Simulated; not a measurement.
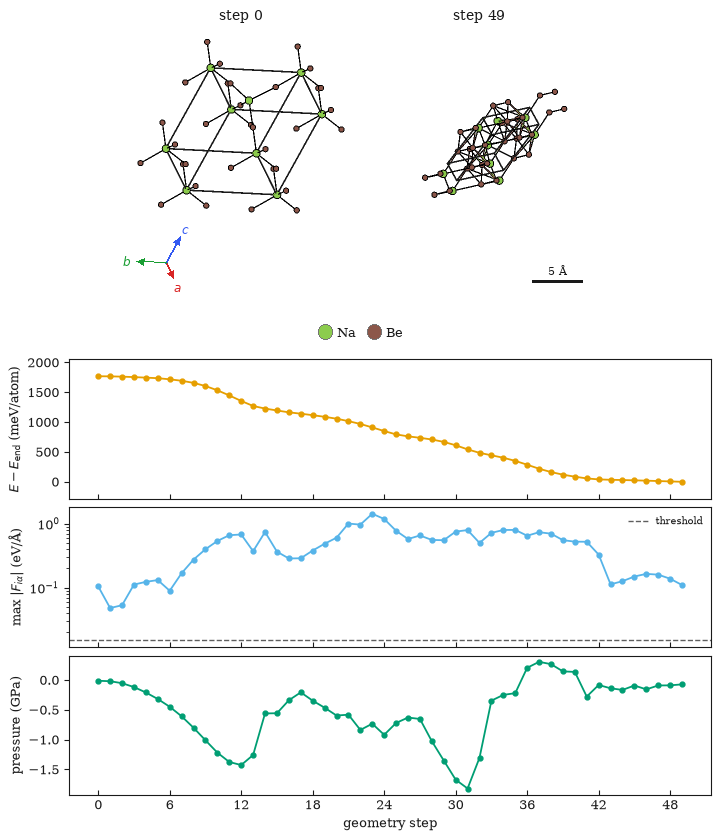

First and last geometry of a relaxation of a crystal of NaBe2 (built on the beta-cristobalite_227 type) (coarse preliminary run), with the history of the run. The picture is a ball-and-stick view of the cell of the calculation, reduced to other axes, seen from a free direction. Lengths and directions refer to the drawn axes.

Method: DFT PBE, scalar-relativistic, plane waves, PAW. Set-up: plane-wave cutoff 420 eV; k-point mesh 4 × 4 × 4; occupations gaussian; smearing width 0.1 eV; no spin polarisation; cell and atoms relaxed; force threshold 0.015 eV/Å; at most 120 steps.

Q: Did the run converge, and what did it change?

A: The run was cut off at its time limit before the relaxation converged, so the last structure is only a point on the way. The largest move relative to the cell is that of a Be atom, 2.76 Å along [−2 −1 2]. By element the largest moves are Be 2.76 Å, Na 2.08 Å. The volume changes by −84.3 %, with a 9.528 → 6.148 Å (−35.5 %), b 9.531 → 5.389 Å (−43.5 %), c 9.710 → 6.237 Å (−35.8 %), α 119.1° → 143.2°, β 91.0° → 77.4°, γ 118.8° → 120.2°. Some distances before and after: Be–Be 10.765 → 2.223 Å, Na–Na 11.434 → 3.245 Å, Be–Na 10.178 → 2.971 Å, Be–Na 10.030 → 2.880 Å. New bonds form: Be–Na (7.33 → 2.85 Å), Be–Na (7.33 → 2.98 Å), Be–Na (7.34 → 3.04 Å), Be–Na (7.38 → 2.92 Å). Bonds break: Be–Na (2.88 → 3.97 Å), Be–Na (2.91 → 4.37 Å). Among the angles between lasting bonds that change: Na–Be–Na 178.3° → 131.3°, Be–Na–Be 109.7° → 135.4°. The space group stays P1 (No. 1). The energy falls by 1769 meV per atom in 49 geometry steps. The largest force component goes from 0.1 to 0.11 eV/Å. The pressure goes from −0.01 to −0.07 GPa. The run took 16 min on 1 thread of Intel(R) Xeon(R) 6975P-C (Granite Rapids), on a shared host, peak memory 1 GiB.
